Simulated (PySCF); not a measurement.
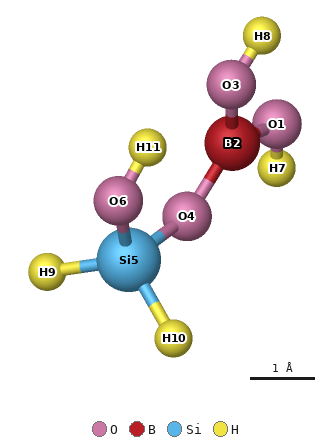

**Figure 1.** The structure as given in the input (ball-and-stick view, seen at a tilt; atoms are numbered from 1 in the order of the input).

**BSiH5O4: geometry relaxation**

System: BSiH5O4.
Method: PBE0-D3(BJ)/def2-SVP geometry optimisation, gas phase (PySCF 2.14.0).

Input file:
```
{"job": {"xc": "PBE0", "basis": "def2-SVP", "d3": "d3bj", "grid": 2, "kind": "geom", "shake": 0.01}, "charge": 0, "multiplicity": 1}
O     -1.570081     0.320182    -1.819834
B     -0.751054    -0.080949    -0.846616
O     -0.638113    -1.425386    -0.646758
O     -0.018687     0.794594    -0.099602
Si     1.020888     0.684480     1.121989
O      1.315441    -0.844419     1.539090
H     -1.632109     1.292806    -1.925605
H     -1.145748    -1.934529    -1.238317
H      2.233952     1.312354     0.623196
H      0.370532     1.379761     2.250368
H      0.847665    -1.527395     1.052388
```

The first line tells a small driver script what to run in PySCF; the rest is the geometry in Å.

Launch command:
```bash
OMP_NUM_THREADS=1 python <driver script> task.json out
```

Output:
```
step   0  E = -617.67934232  max force = 0.034422
step   1  E = -617.68749497  max force = 0.010874
step   2  E = -617.68747128  max force = 0.005368
step   3  E = -617.68771961  max force = 0.002639
step   4  E = -617.68777475  max force = 0.000746
step   5  E = -617.68777921  max force = 0.000192
optimisation converged
```

Trajectory as extended XYZ (Å, eV, eV/Å), 6 frames, from step=0 to step=5:
```
11
Properties=species:S:1:pos:R:3:forces:R:3 step=0 energy=-16807.91102
O    -1.5701    0.3202   -1.8198   -0.9640   1.4794  -1.0584
B    -0.7510   -0.0809   -0.8466    0.6559  -0.0980   0.4687
O    -0.6381   -1.4254   -0.6468    1.3397   0.6529   1.5988
O    -0.0187    0.7946   -0.0996   -1.6759  -0.1352  -1.7700
Si    1.0209    0.6845    1.1220    0.5081   0.7421   1.1290
O     1.3154   -0.8444    1.5391    0.3670  -1.2917   0.4339
H    -1.6321    1.2928   -1.9256    0.1562  -0.9482   0.1802
H    -1.1458   -1.9345   -1.2383   -1.0308  -0.9167  -1.1519
H     2.2340    1.3123    0.6232    0.6515   0.4167   0.0491
H     0.3705    1.3798    2.2504    0.1300   0.2671   0.2731
H     0.8477   -1.5274    1.0524   -0.1376  -0.1684  -0.1526
11
Properties=species:S:1:pos:R:3:forces:R:3 step=1 energy=-16808.13286
O    -1.5900    0.2234   -1.8566    0.1683  -0.5592   0.2142
B    -0.7316   -0.1084   -0.8474   -0.1074   0.1273  -0.0913
O    -0.5351   -1.4292   -0.5265   -0.1346  -0.0634  -0.1726
O    -0.0698    0.8479   -0.1484    0.0255   0.1806   0.0034
Si    1.0214    0.7494    1.1199    0.0612  -0.1027   0.0714
O     1.2856   -0.8398    1.4779    0.0846   0.0708   0.0934
H    -1.6277    1.1711   -1.9659   -0.0424   0.4230  -0.0766
H    -1.0549   -2.0095   -1.0934    0.0350  -0.0333   0.0511
H     2.2811    1.4222    0.7014   -0.0069  -0.0287  -0.0582
H     0.4445    1.4914    2.2752   -0.0514  -0.0537  -0.0119
H     0.7696   -1.4567    0.9376   -0.0320   0.0392  -0.0229
11
Properties=species:S:1:pos:R:3:forces:R:3 step=2 energy=-16808.13222
O    -1.5870    0.2067   -1.8559    0.0361   0.2760   0.0286
B    -0.7312   -0.1023   -0.8424   -0.1152  -0.1890  -0.1447
O    -0.5619   -1.4357   -0.5556    0.1887   0.0218   0.2235
O    -0.0638    0.8502   -0.1378   -0.0598  -0.0831  -0.0613
Si    1.0312    0.7505    1.1297    0.0147   0.0536   0.0176
O     1.3136   -0.8300    1.5044   -0.0159  -0.0397  -0.0284
H    -1.6397    1.1600   -1.9845   -0.0302  -0.0384  -0.0300
H    -1.0890   -2.0009   -1.1301    0.0225   0.0561   0.0256
H     2.2831    1.4271    0.6947   -0.0048  -0.0189  -0.0231
H     0.4424    1.4858    2.2820   -0.0231  -0.0231  -0.0007
H     0.7953   -1.4496    0.9691   -0.0131  -0.0153  -0.0071
11
Properties=species:S:1:pos:R:3:forces:R:3 step=3 energy=-16808.13898
O    -1.5869    0.2142   -1.8564    0.0320   0.1357   0.0326
B    -0.7325   -0.1019   -0.8440   -0.0651  -0.0645  -0.0937
O    -0.5486   -1.4298   -0.5404    0.0653   0.0101   0.0814
O    -0.0674    0.8526   -0.1420   -0.0223   0.0021  -0.0231
Si    1.0271    0.7480    1.1251    0.0228   0.0241   0.0279
O     1.3048   -0.8348    1.4942    0.0093  -0.0175  -0.0015
H    -1.6376    1.1684   -1.9826   -0.0109  -0.0695  -0.0054
H    -1.0699   -2.0073   -1.1073    0.0079   0.0152   0.0114
H     2.2804    1.4225    0.6912   -0.0030  -0.0140  -0.0198
H     0.4391    1.4807    2.2794   -0.0206  -0.0177   0.0007
H     0.7845   -1.4508    0.9565   -0.0154  -0.0039  -0.0104
11
Properties=species:S:1:pos:R:3:forces:R:3 step=4 energy=-16808.14048
O    -1.5840    0.2135   -1.8572    0.0186   0.0170   0.0121
B    -0.7309   -0.0979   -0.8436   -0.0246   0.0041  -0.0027
O    -0.5403   -1.4208   -0.5220    0.0003  -0.0227  -0.0060
O    -0.0693    0.8608   -0.1441   -0.0205   0.0271  -0.0383
Si    1.0249    0.7472    1.1232    0.0212  -0.0113   0.0293
O     1.3004   -0.8392    1.4790    0.0334   0.0064   0.0182
H    -1.6366    1.1656   -1.9894   -0.0047  -0.0127  -0.0027
H    -1.0579   -2.0099   -1.0798    0.0002  -0.0024  -0.0002
H     2.2782    1.4213    0.6892   -0.0020  -0.0002  -0.0031
H     0.4329    1.4683    2.2827   -0.0055  -0.0033  -0.0011
H     0.7756   -1.4471    0.9357   -0.0163  -0.0020  -0.0054
11
Properties=species:S:1:pos:R:3:forces:R:3 step=5 energy=-16808.14060
O    -1.5838    0.2145   -1.8580   -0.0027  -0.0052   0.0010
B    -0.7335   -0.0990   -0.8433    0.0092   0.0066   0.0002
O    -0.5417   -1.4223   -0.5221   -0.0072   0.0021  -0.0029
O    -0.0713    0.8600   -0.1441   -0.0042   0.0063  -0.0060
Si    1.0250    0.7473    1.1228    0.0031   0.0078   0.0081
O     1.3068   -0.8375    1.4807    0.0099  -0.0084  -0.0073
H    -1.6362    1.1664   -1.9908    0.0006  -0.0094   0.0035
H    -1.0585   -2.0119   -1.0801   -0.0008  -0.0018  -0.0016
H     2.2755    1.4242    0.6853   -0.0003   0.0008   0.0022
H     0.4313    1.4666    2.2825   -0.0025   0.0000  -0.0004
H     0.7795   -1.4466    0.9407   -0.0050   0.0011   0.0033
```

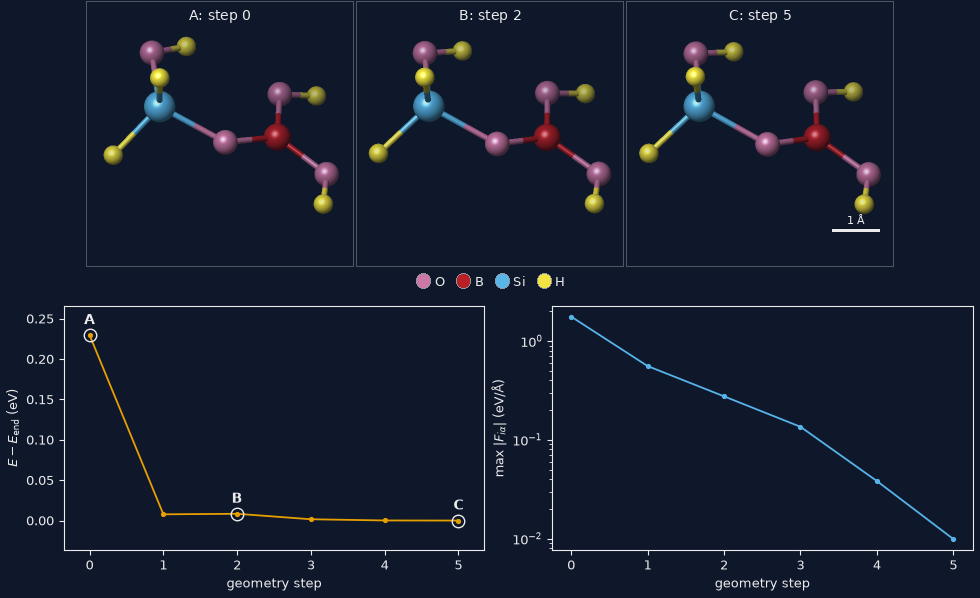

**Figure 2.** Frames of the relaxation (ball-and-stick view, seen at a tilt) above the curves, on which the letters mark them (steps are counted from 0).

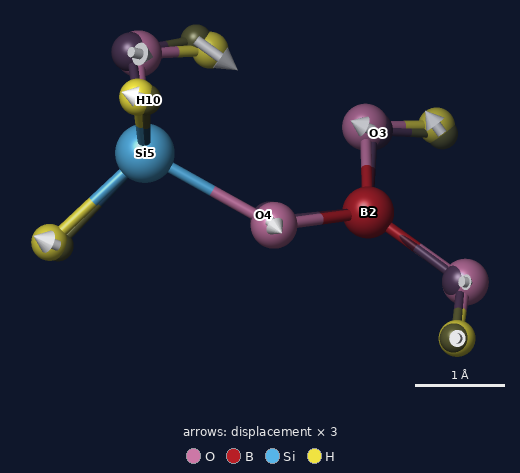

**Figure 3.** Start (faint) and end (solid) with the displacements as white arrows, magnified 3 times (ball-and-stick view, seen at a tilt). The two geometries are laid on each other by the best rigid fit. The atom that moves furthest after the best rigid fit is H11 (0.20 Å). By element the largest moves are H 0.20 Å, O 0.12 Å, Si 0.02 Å, B 0.01 Å. Distances before and after: O4–Si5 1.608 → 1.679 Å, Si5–O6 1.612 → 1.649 Å, Si5–H9 1.454 → 1.488 Å, O3–H8 0.931 → 0.962 Å. Among the angles that change: H9–Si5–H10 115.2° → 110.2°, B2–O4–Si5 136.0° → 131.2°, Si5–O6–H11 117.0° → 112.9°. Over 5 geometry steps the energy falls by 0.230 eV. Largest force component: 1.8 eV/Å at the start, 0.0099 eV/Å at the end. (Atoms are counted from 1 in the order of the input.)

Key numbers:

- outcome: converged
- total energy: −617.687779 hartree
- dipole moment: 2.32 D
- point group: C1
- hardware: 1 CPU thread, shared host
- wall time: 50 s
- peak memory: 0.61 GiB

Hardware: one thread of Intel Xeon Platinum 8259CL. The machine was shared with other jobs.
